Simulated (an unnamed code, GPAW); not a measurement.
**A 6-layer slab of Pd(111): converging a work function**

Wanted: a convergence study on the slab a 6-layer slab of Pd(111).

Calculated with GPAW 26.7.0 and the unnamed code; unnamed-code plane waves; slab in vacuum with a dipole correction, relaxation, in the first sound run; inputs show where later runs differ.

### 1. Set-up

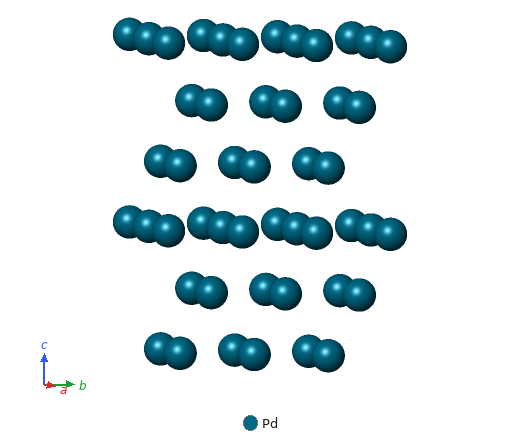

The starting structure, seen from the side, with the c axis up (palladium blue). 2×3×1 cells are drawn. Some periodic images of atoms are drawn too.

The cell holds 6 atoms: 6 Pd. Its edges and angles: a = 2.751 Å, b = 2.751 Å, c = 29.229 Å, α = 90.0°, β = 90.0°, γ = 60.0°. Vacuum lies along c.

### 2. Relaxation

Forces are removed first; all later runs use this geometry. The lowest 3 atoms are held at bulk positions and keep their forces.

input.yaml

```yaml
crystal:
  lattice:
    - [2.7506453788, 0.0, 0.0]
    - [1.3753226894, 2.3821287749, 0.0]
    - [0.0, 0.0, 29.2294627357]
  atoms:
    - { symbol: Pd, position: [0.3333333333, 0.3333333333, 0.3079084991] }
    - { symbol: Pd, position: [0.6666666667, 0.6666666667, 0.3847450995] }
    - { symbol: Pd, position: [0.0, 0.0, 0.4615816998] }
    - { symbol: Pd, position: [0.3333333333, 0.3333333333, 0.5384183002] }
    - { symbol: Pd, position: [0.6666666667, 0.6666666667, 0.6152549005] }
    - { symbol: Pd, position: [0.0, 0.0, 0.6920915009] }
kpoints:
  mp_grid: { grid: [13, 13, 1] }
hamiltonian:
  xc: pbe
scf:
  occupations: { method: fermi_dirac, width: 0.1 }
efield:
  axis: 3
  dipole_correction: true
  ramp_width: 0.05
relax:
  f_tol: 0.02
  max_steps: 60
  constraints: [{ sites: [0, 1, 2] }]
output:
  write_potential: true
  write_density: true
  volumetric_format: npy
```

The run is started by

```
$ dft run input.yaml --threads 4 --pin off --max-ram 8192MiB --backend cpu --events-out ev --progress --plain --runs-dir out
```

Numbers of over 12 decimals in the logs are rounded to 6 here.

Log:

```text
Engine: dft, x86_64-unknown-linux-gnu
Pseudopotentials: kind: paw
Pseudopotential: Pd, paw, valence charge 18, recommended cutoff 420 eV (normal), Pd.paw
Functional definition: PBE
  parameter kappa = 0.804
  parameter beta = 0.066725
  exchange = pbe_x(kappa = kappa, mu = beta*pi^2/3)
  correlation = pbe_c(beta = beta)
Crystal: 6 atoms, lattice volume = 191.523 Å³
Basis set: ecut = 420 eV, 3751 PW (Γ), exchange–correlation on 40×40×400 points (8 copies of the dense FFT grid, shifted against one another)
Bands: 65, of which v1, the nominal top of the filled ones, is band 54 counted from 1 (53 counted from 0)
Symmetry: 6 space group operations
k-points: 21 of 169 (time reversal used)
Non-local potential: Pd, projectors of the file, l = 0: 2, l = 1: 2, l = 2: 2, l = 3: 1
PAW form: soft (Blöchl's): semilocal exchange-correlation on the pseudo side does not see the compensation charge
PAW one-centre angular grid: Pd, 590 points (default); XC on 64 Gauss nodes
Initial density: superposition of atomic densities (neutral atoms: chi_scale 0, normalization atom), corrected by the library's trained network
Initial wavefunctions: pseudopotential atomic-orbital guess
Functional: x = pbe(κ = 0.804, μ = 0.219515), c = pbe(β = 0.066725)
SCF iter   1: F=—  HF=-41836.223363 eV  |F-HF|=—  |Δ(HF+E_count)|=         —  Δρ=1.41e-2  dr2=4.86e0  ethr=1.77e-3  p=0.000 e·Å  D=1.76e-13 V/Å  ΔV_dip=-0.00 eV  dr2_dipole=8.93e-10  V_vac-E_F(+/−)=4.82/4.82 eV  ⟨swp⟩=8.1  Hψ=5591  notcnv=0  defer=15
efield: sawtooth ramp at fractional position 0.9750 (placed from the atoms, in the widest stretch of the axis that holds none; the zero of the levels goes with the place), width 0.0500; the density the first Hamiltonian is built on has a dipole p = 0.000 e·Å; the dipole correction subtracts the counter field D = 1.76e-13 V/Å, which shifts the + side's vacuum level by -0.00 eV against the − side's; the planar-averaged density in the ramp window peaks in size at 9.1e-6 e/Å³
preconditioner: auto → LDOS  [metal: Δε(μ)=0.020 eV  Ē_g=7.379 eV  σ=0.100 eV  W_gap=0.05  n_scr=22 (ndim 8)  ℏωp=20.8 eV  f_vac=0.507  D(μ)=11.78/eV (n_scr^D=144)  β→1.0]
SCF iter   2: F=—  HF=-41836.174519 eV  |F-HF|=—  |Δ(HF+E_count)|=   4.88e-2  Δρ=6.42e-3  dr2=2.40e-1  ethr=1.77e-3  p=-0.000 e·Å  D=-4.70e-5 V/Å  ΔV_dip=0.00 eV  dr2_dipole=3.47e-6  V_vac-E_F(+/−)=5.28/5.28 eV  ⟨swp⟩=2.4  Hψ=1674  notcnv=0  defer=46
SCF iter   3: F=—  HF=-41836.167640 eV  |F-HF|=—  |Δ(HF+E_count)|=   6.88e-3  Δρ=2.18e-3  dr2=1.01e-1  ethr=2.22e-4  p=0.000 e·Å  D=5.80e-6 V/Å  ΔV_dip=-0.00 eV  dr2_dipole=2.08e-6  V_vac-E_F(+/−)=5.18/5.18 eV  ⟨swp⟩=2.2  Hψ=1959  notcnv=0  defer=51
SCF iter   4: F=—  HF=-41836.165159 eV  |F-HF|=—  |Δ(HF+E_count)|=   2.48e-3  Δρ=7.04e-4  dr2=1.25e-3  ethr=9.35e-5  p=-0.000 e·Å  D=-5.75e-6 V/Å  ΔV_dip=0.00 eV  dr2_dipole=2.68e-9  V_vac-E_F(+/−)=5.24/5.24 eV  ⟨swp⟩=1.6  Hψ=1365  notcnv=0  defer=51
SCF iter   5: F=—  HF=-41836.165290 eV  |F-HF|=—  |Δ(HF+E_count)|=   1.31e-4  Δρ=3.10e-4  dr2=4.65e-4  ethr=1.15e-6  p=-0.000 e·Å  D=-3.89e-6 V/Å  ΔV_dip=0.00 eV  dr2_dipole=8.49e-8  V_vac-E_F(+/−)=5.24/5.24 eV  ⟨swp⟩=2.0  Hψ=2062  notcnv=0  defer=44
SCF iter   6: F=—  HF=-41836.165357 eV  |F-HF|=—  |Δ(HF+E_count)|=   6.77e-5  Δρ=1.58e-4  dr2=1.44e-4  ethr=4.31e-7  p=0.000 e·Å  D=2.94e-6 V/Å  ΔV_dip=-0.00 eV  dr2_dipole=2.30e-9  V_vac-E_F(+/−)=5.24/5.24 eV  ⟨swp⟩=1.7  Hψ=1427  notcnv=0  defer=44
SCF iter   7: F=—  HF=-41836.165355 eV  |F-HF|=—  |Δ(HF+E_count)|=   1.97e-6  Δρ=6.53e-5  dr2=3.00e-5  ethr=1.33e-7  p=-0.000 e·Å  D=-2.41e-6 V/Å  ΔV_dip=0.00 eV  dr2_dipole=1.75e-8  V_vac-E_F(+/−)=5.24/5.24 eV  ⟨swp⟩=1.6  Hψ=1385  notcnv=0  defer=44
SCF iter   8: F=-41836.165358 eV  HF=-41836.165358 eV  |F-HF|=9.29e-7  |Δ(HF+E_count)|=   2.28e-6  Δρ=1.13e-5  dr2=6.33e-7  ethr=9.26e-9  p=0.000 e·Å  D=1.78e-6 V/Å  ΔV_dip=-0.00 eV  dr2_dipole=3.17e-9  V_vac-E_F(+/−)=5.24/5.24 eV  ⟨swp⟩=12.1  Hψ=11322  notcnv=0
SCF 1 converged in 8 iterations: F = -41836.165358 eV  dr2 = 6.33e-7
  greatest PAW one-centre occupation: 0.999 electrons in one spin orbital (limit 2), on the Pd atom at site 5 (counted from 0), in its partial waves of l = 0
relax step   1: F+E_penalty+E_count = -41836.16535847 eV  Δ(F+E_penalty+E_count) = +0.000e0 eV  max|allowed force component| = 3.499e-1 eV/Å  Δτ_max = 0.0000 Å  (8 SCF iters, dr2 threshold 1.00e-5 eV, accepted)
Initial density: handed on by an earlier stage of this run
Initial wavefunctions: those handed on with the density
iter 1 solved again at ethr=3.32e-4 eV; its pass at ethr=3.10e-3 eV (dr2=3.58e-1 eV) is discarded
SCF iter   1: F=—  HF=-41836.269068 eV  |F-HF|=—  |Δ(HF+E_count)|=         —  Δρ=1.35e-2  dr2=3.51e-1  ethr=3.32e-4  p=0.000 e·Å  D=7.37e-7 V/Å  ΔV_dip=-0.00 eV  dr2_dipole=6.72e-4  V_vac-E_F(+/−)=5.25/5.25 eV  ⟨swp⟩=1.6  Hψ=5254  notcnv=0  defer=43
efield: sawtooth ramp at fractional position 0.9750 (handed on by an earlier solve), width 0.0500; the density the first Hamiltonian is built on has a dipole p = 0.000 e·Å; the dipole correction subtracts the counter field D = 7.37e-7 V/Å, which shifts the + side's vacuum level by -0.00 eV against the − side's; the planar-averaged density in the ramp window peaks in size at 3.4e-6 e/Å³
preconditioner: auto → LDOS  [metal: Δε(μ)=0.013 eV  Ē_g=7.437 eV  σ=0.100 eV  W_gap=0.03  n_scr=22 (ndim 8)  ℏωp=20.8 eV  f_vac=0.501  D(μ)=11.94/eV (n_scr^D=144)  β→1.0]
SCF iter   2: F=—  HF=-41836.280263 eV  |F-HF|=—  |Δ(HF+E_count)|=   1.12e-2  Δρ=9.91e-3  dr2=4.17e-1  ethr=3.25e-4  p=0.011 e·Å  D=1.09e-2 V/Å  ΔV_dip=-0.32 eV  dr2_dipole=7.57e-3  V_vac-E_F(+/−)=4.92/5.23 eV  ⟨swp⟩=3.0  Hψ=2495  notcnv=0  defer=43
SCF iter   3: F=—  HF=-41836.196115 eV  |F-HF|=—  |Δ(HF+E_count)|=   8.41e-2  Δρ=2.12e-3  dr2=1.51e-2  ethr=3.25e-4  p=-0.001 e·Å  D=-8.50e-4 V/Å  ΔV_dip=0.02 eV  dr2_dipole=1.04e-3  V_vac-E_F(+/−)=5.26/5.24 eV  ⟨swp⟩=2.4  Hψ=2211  notcnv=0  defer=43
SCF iter   4: F=—  HF=-41836.193526 eV  |F-HF|=—  |Δ(HF+E_count)|=   2.59e-3  Δρ=7.25e-4  dr2=2.31e-3  ethr=1.40e-5  p=-0.000 e·Å  D=-3.36e-4 V/Å  ΔV_dip=0.01 eV  dr2_dipole=4.64e-5  V_vac-E_F(+/−)=5.25/5.24 eV  ⟨swp⟩=2.8  Hψ=2513  notcnv=0  defer=52
SCF iter   5: F=—  HF=-41836.193168 eV  |F-HF|=—  |Δ(HF+E_count)|=   3.58e-4  Δρ=2.70e-4  dr2=3.91e-4  ethr=2.14e-6  p=-0.001 e·Å  D=-7.20e-4 V/Å  ΔV_dip=0.02 eV  dr2_dipole=7.40e-5  V_vac-E_F(+/−)=5.26/5.24 eV  ⟨swp⟩=2.0  Hψ=1954  notcnv=0  defer=52
[...]
relax step   2: F+E_penalty+E_count = -41836.19315387 eV  Δ(F+E_penalty+E_count) = -2.780e-2 eV  max|allowed force component| = 8.733e-2 eV/Å  Δτ_max = 0.1940 Å  (8 SCF iters, dr2 threshold 7.65e-6 eV, accepted)
SCF iter   1: F=—  HF=-41836.194278 eV  |F-HF|=—  |Δ(HF+E_count)|=         —  Δρ=1.02e-3  dr2=1.74e-2  ethr=1.17e-5  p=-0.001 e·Å  D=-1.23e-3 V/Å  ΔV_dip=0.04 eV  dr2_dipole=7.60e-3  V_vac-E_F(+/−)=5.27/5.23 eV  ⟨swp⟩=2.5  Hψ=2643  notcnv=0  defer=52
efield: sawtooth ramp at fractional position 0.9750 (handed on by an earlier solve), width 0.0500; the density the first Hamiltonian is built on has a dipole p = -0.001 e·Å; the dipole correction subtracts the counter field D = -1.23e-3 V/Å, which shifts the + side's vacuum level by +0.04 eV against the − side's; the planar-averaged density in the ramp window peaks in size at 3.0e-6 e/Å³
preconditioner: auto → LDOS  [metal: Δε(μ)=0.022 eV  Ē_g=7.450 eV  σ=0.100 eV  W_gap=0.06  n_scr=22 (ndim 8)  ℏωp=20.8 eV  f_vac=0.500  D(μ)=12.15/eV (n_scr^D=144)  β→1.0]
SCF iter   2: F=—  HF=-41836.194463 eV  |F-HF|=—  |Δ(HF+E_count)|=   1.85e-4  Δρ=6.98e-4  dr2=2.70e-3  ethr=1.17e-5  p=-0.002 e·Å  D=-1.72e-3 V/Å  ΔV_dip=0.05 eV  dr2_dipole=1.74e-5  V_vac-E_F(+/−)=5.29/5.24 eV  ⟨swp⟩=2.0  Hψ=2144  notcnv=0  defer=52
SCF iter   3: F=—  HF=-41836.193942 eV  |F-HF|=—  |Δ(HF+E_count)|=   5.21e-4  Δρ=1.24e-4  dr2=2.78e-4  ethr=2.50e-6  p=-0.001 e·Å  D=-1.17e-3 V/Å  ΔV_dip=0.03 eV  dr2_dipole=7.67e-5  V_vac-E_F(+/−)=5.27/5.24 eV  ⟨swp⟩=2.0  Hψ=1919  notcnv=0  defer=52
SCF iter   4: F=—  HF=-41836.193857 eV  |F-HF|=—  |Δ(HF+E_count)|=   8.56e-5  Δρ=9.00e-5  dr2=5.74e-5  ethr=2.57e-7  p=-0.001 e·Å  D=-1.05e-3 V/Å  ΔV_dip=0.03 eV  dr2_dipole=5.89e-6  V_vac-E_F(+/−)=5.27/5.24 eV  ⟨swp⟩=2.0  Hψ=1863  notcnv=0  defer=52
SCF iter   5: F=—  HF=-41836.193856 eV  |F-HF|=—  |Δ(HF+E_count)|=   9.03e-7  Δρ=3.46e-5  dr2=1.30e-5  ethr=5.32e-8  p=-0.001 e·Å  D=-1.04e-3 V/Å  ΔV_dip=0.03 eV  dr2_dipole=1.08e-7  V_vac-E_F(+/−)=5.27/5.24 eV  ⟨swp⟩=1.6  Hψ=1589  notcnv=0  defer=52
SCF iter   6: F=—  HF=-41836.193858 eV  |F-HF|=—  |Δ(HF+E_count)|=   2.42e-6  Δρ=1.24e-5  dr2=1.86e-6  ethr=1.21e-8  p=-0.001 e·Å  D=-1.03e-3 V/Å  ΔV_dip=0.03 eV  dr2_dipole=1.22e-7  V_vac-E_F(+/−)=5.27/5.24 eV  ⟨swp⟩=2.0  Hψ=1746  notcnv=0  defer=52
SCF iter   7: F=-41836.193859 eV  HF=-41836.193859 eV  |F-HF|=8.02e-8  |Δ(HF+E_count)|=   2.68e-7  Δρ=4.27e-6  dr2=1.41e-7  ethr=4.41e-10  p=-0.001 e·Å  D=-1.04e-3 V/Å  ΔV_dip=0.03 eV  dr2_dipole=1.41e-8  V_vac-E_F(+/−)=5.27/5.24 eV  ⟨swp⟩=10.8  Hψ=10234  notcnv=0
SCF 3 converged in 7 iterations: F = -41836.193859 eV  dr2 = 1.41e-7
relax step   3: F+E_penalty+E_count = -41836.19385853 eV  Δ(F+E_penalty+E_count) = -7.047e-4 eV  max|allowed force component| = 7.882e-3 eV/Å  Δτ_max = 0.0099 Å  (7 SCF iters, dr2 threshold 4.77e-7 eV, accepted)
iter 1 solved again at ethr=1.14e-10 eV; its pass at ethr=3.10e-3 eV (dr2=1.24e-7 eV) is discarded
SCF iter   1: F=—  HF=-41836.193865 eV  |F-HF|=—  |Δ(HF+E_count)|=         —  Δρ=4.25e-6  dr2=1.27e-7  ethr=1.14e-10  p=-0.001 e·Å  D=-1.04e-3 V/Å  ΔV_dip=0.03 eV  dr2_dipole=9.77e-9  V_vac-E_F(+/−)=5.27/5.24 eV  ⟨swp⟩=1.1  Hψ=3329  notcnv=0  defer=52
efield: sawtooth ramp at fractional position 0.9750 (handed on by an earlier solve), width 0.0500; the density the first Hamiltonian is built on has a dipole p = -0.001 e·Å; the dipole correction subtracts the counter field D = -1.04e-3 V/Å, which shifts the + side's vacuum level by +0.03 eV against the − side's; the planar-averaged density in the ramp window peaks in size at 3.1e-6 e/Å³
preconditioner: auto → LDOS  [metal: Δε(μ)=0.021 eV  Ē_g=7.452 eV  σ=0.100 eV  W_gap=0.05  n_scr=22 (ndim 8)  ℏωp=20.8 eV  f_vac=0.500  D(μ)=12.14/eV (n_scr^D=144)  β→1.0]
SCF iter   2: F=-41836.193859 eV  HF=-41836.193859 eV  |F-HF|=3.57e-8  |Δ(HF+E_count)|=   6.23e-6  Δρ=3.25e-6  dr2=5.84e-8  ethr=9.26e-11  p=-0.001 e·Å  D=-1.04e-3 V/Å  ΔV_dip=0.03 eV  dr2_dipole=5.33e-10  V_vac-E_F(+/−)=5.27/5.24 eV  ⟨swp⟩=8.1  Hψ=9817  notcnv=0
SCF 4 converged in 2 iterations: F = -41836.193859 eV  dr2 = 5.84e-8
relax step   4: F+E_penalty+E_count = -41836.19385863 eV  Δ(F+E_penalty+E_count) = -1.006e-7 eV  max|allowed force component| = 8.058e-3 eV/Å  Δτ_max = 0.0000 Å  (2 SCF iters, accepted)
NSCF: frozen V_eff on 21 k-points
the band table was solved once a step of the walk had ended and its energy, with any forces and stress, was formed, with the checks that follow a solve (7129 applications of the Hamiltonian). They found nothing against the state; the energy, forces and stress were not computed again (output.eigenvalues in the input reference)
WARN: The output density's exchange-correlation potential varies sharply where the density is thin. Do not read a vacuum level from v_tot or v_xc, or from such a field of the output density. On a cell that repeats whose density bears no net charge and no dipole along the vacuum's axis use v_es (v_loc + v_h of the components); under efield.dipole_correction with no amplitude use v_es + v_field, which holds any externa [...]
SCF converged after 2 iterations
Free energy (F): -41836.193859 eV
Harris-Foulkes:  -41836.193859 eV  (|F-HF|=3.57e-8)
Internal energy: -41835.806890 eV  (E = F + TS)
E sigma→0 (E₀):  -41836.000375 eV
Entropy (-TS):   -0.386968 eV (-64.495 meV/atom)
Fermi energy:    6.339100 eV
Dipole field:    D = -0.001012 V/Å  (p = -0.001071 e·Å, saw-weighted, corrected)
Work function:   Φ+ = 5.2659 eV   Φ− = 5.2363 eV
Levels:          The Fermi level and band energies are counted from a zero that moves with the ramp; work functions are not
--- Per-component energies (eV) ---
  E_band       = -2256.966756
  E_kinetic    = 3081.107431
  E_local      = -235984.038920  (includes V_loc(G=0)·N_el)
  E_nonlocal   = 1304.238503
  E_hartree    = 116293.372236
  E_xc         = -1010.255874
  E_vxc        = -1267.181325  (∫ρ·V_xc dr)
  E_paw        = -22502.189679  (= ΣΔE_a)
  E_vpaw       = -1977.807667  (= ΣTr[D̂ρ^β])
  E_aug_tail   = 0.001343  (compensation charges beyond the density's cutoff)
  E_efield     = 0.000001  (sawtooth field / dipole correction)
  E_vefield    = 0.006676  (∫n·V_field dr)
  E_ewald      = 96981.958071
  E_smearing   = -0.386968  (= −TS)
  E_closure    = 0.000000  (closes the sum)
  Σ components = -41836.193859   (vs F -41836.193859, Δ=0.00e0)
--- Forces (eV/Å), atoms counted from 1 ---
  atom   1  Pd    -0.00000000    -0.00000000    -0.34702734
  atom   2  Pd     0.00000000     0.00000000     0.05971115
  atom   3  Pd     0.00000000     0.00000000     0.28980557
  atom   4  Pd     0.00000000     0.00000000    -0.00093391
  atom   5  Pd     0.00000000    -0.00000000    -0.00805814
  atom   6  Pd    -0.00000000    -0.00000000     0.00657129
  max |Σ_I F_I| component: 6.86e-5 eV/Å
--- Band table (eV; the first three rows and the last of 21) ---
  k-point 0: bands = [... 50 lower, 5.3969, 5.3969, 5.5139, 5.7304, 5.7304, 6.0902, 6.0902, 6.2426, ... 7 higher]
  k-point 1: bands = [... 50 lower, 5.1876, 5.4038, 5.4791, 5.6813, 5.7311, 5.8586, 6.0934, 6.2511, ... 7 higher]
  k-point 2: bands = [... 50 lower, 5.1223, 5.1369, 5.4086, 5.4959, 5.7261, 6.0984, 6.2567, 6.2720, ... 7 higher]
  k-point 20: bands = [... 50 lower, 6.0670, 6.1014, 6.1130, 6.2563, 11.2972, 11.7326, 12.3725, 13.0200, ... 7 higher]
--- Relaxed structure (4 steps of the walk, 4 accepted, 0 SCFs on fresh bases) ---
  F+E_penalty+E_count = -41836.19385863 eV   max|allowed force component| = 8.058e-3 eV/Å
  atoms:
    - { symbol: Pd, position: [0.333333, 0.333333, 0.307908] }
    - { symbol: Pd, position: [0.666667, 0.666667, 0.384745] }
    - { symbol: Pd, position: [0.0, 0.0, 0.461582] }
    - { symbol: Pd, position: [0.333333, 0.333333, 0.540539] }
    - { symbol: Pd, position: [0.666667, 0.666667, 0.619367] }
    - { symbol: Pd, position: [-1.4305968529721016e-18, 2.861193705944204e-18, 0.698392] }
```

Wall time 9 s (4 threads of Intel Xeon Gold 6455B (Sapphire Rapids), shared host); peak memory 0.71 GiB; 35 s of CPU time.

Relaxation path:

```tsv
step	energy less that of the first step (eV)	largest force component (eV/Å)
1	0.0000	0.3499
2	-0.0278	0.0873
3	-0.0285	0.0079
4	-0.0285	0.0081
```

The run keeps the 6 symmetry operations that it works with, so distortions that break them were not tested.

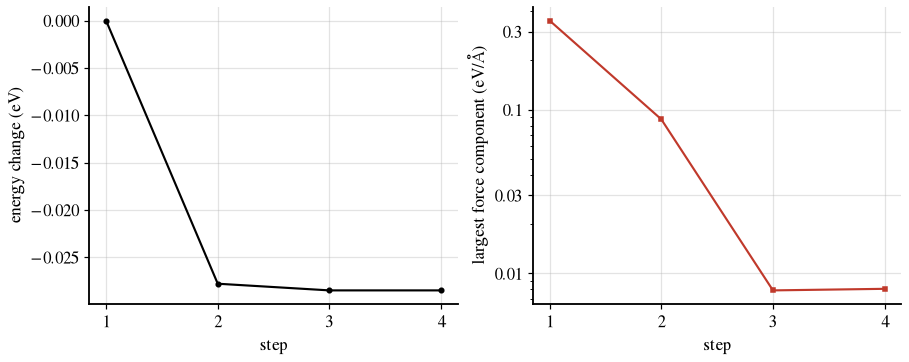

Energy and largest force along the relaxation.

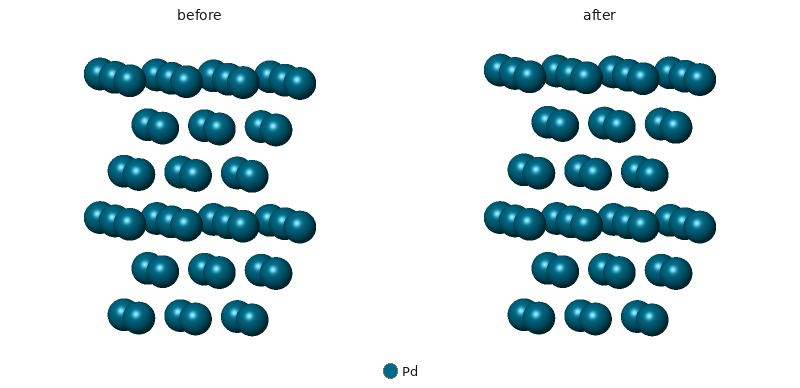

Before and after, at one scale.

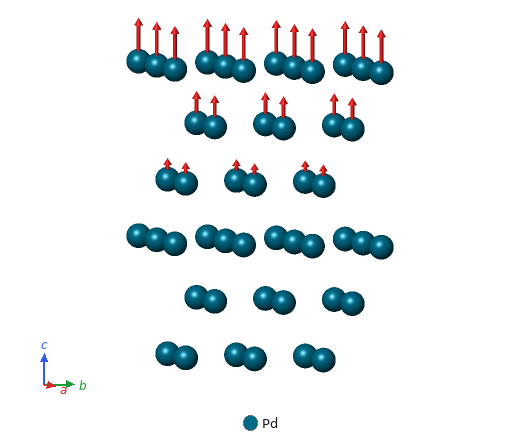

Displacements in the relaxation, exaggerated; the longest in the cell stands for 0.18 Å. 2×3×1 cells are drawn. Some periodic images of atoms are drawn too.

The atoms that moved most (Å):

```tsv
atom	dx	dy	dz	length
Pd6	0.000	0.000	0.184	0.184
Pd5	0.000	0.000	0.120	0.120
Pd4	0.000	0.000	0.062	0.062
```

The relaxed structure:

```xyz
6
Lattice="2.7506 0.0000 0.0000 1.3753 2.3821 0.0000 0.0000 0.0000 29.2295" Properties=species:S:1:pos:R:3
Pd    1.3753    0.7940    9.0000
Pd    2.7506    1.5881   11.2459
Pd    0.0000    0.0000   13.4918
Pd    1.3753    0.7940   15.7997
Pd    2.7506    1.5881   18.1038
Pd    0.0000    0.0000   20.4136
```

Numbers from this step:

```yaml
free_energy: -41836.1939 eV
smearing_term_ts: 0.3870 eV
symmetry_operations: 6
upper_work_function: 5.266 eV
lower_work_function: 5.236 eV
dipole_along_the_normal: -0.001071 e·Å
dipole_field: -0.001012 V/Å
vacuum_level_above: 11.61 eV
vacuum_level_below: 11.58 eV
```

The electrostatic potential energy of an electron (with the applied field's), less the Fermi level, planar mean oscillates, so the rows of the table below give means over windows of 2.34 Å about each position, cut where the curve ends. Its maxima inside the range that stand out by 2 % of the span (Å: eV): 10.1: 0.807, 12.4: 0.581, 14.6: 1.08, 17.0: 1.10, 19.3: 1.31. Its minima: 9.1: -18.4, 11.3: -18.7, 13.4: -18.6, 15.8: -18.7, 18.1: -18.7, 20.5: -18.5.

Table of electrostatic potential energy of an electron (with the applied field's), less the Fermi level, planar mean by z; means over each step:

```tsv
z (Å)	electrostatic potential energy of an electron (with the applied field's), less the Fermi level, planar mean (eV)
1.17	5.24
3.51	5.24
5.85	5.20
8.19	-4.91
10.53	-8.71
12.87	-8.71
15.21	-8.28
17.55	-8.26
19.89	-8.03
22.23	3.63
24.57	5.26
26.91	5.27
```

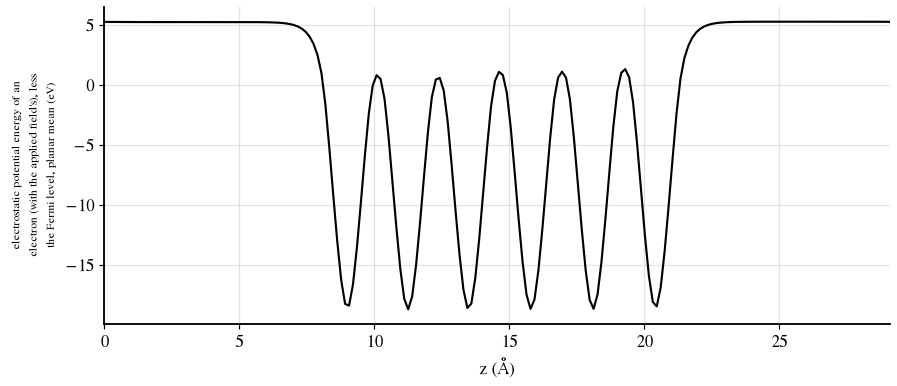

Electrostatic potential energy of an electron (with the applied field's), less the Fermi level, planar mean, plotted against z.

(Part 1 of 3 ends here.)

[Logs are printed without paths, hosts, clocks, repeated set-up lines and the standing remarks that a program may print on its own settings, such as how far it seeks lower states.]

[Hosts, paths, dates, database ids (printed as entryN), source tags and the programs' standing remarks are cut or masked in the printed files.]
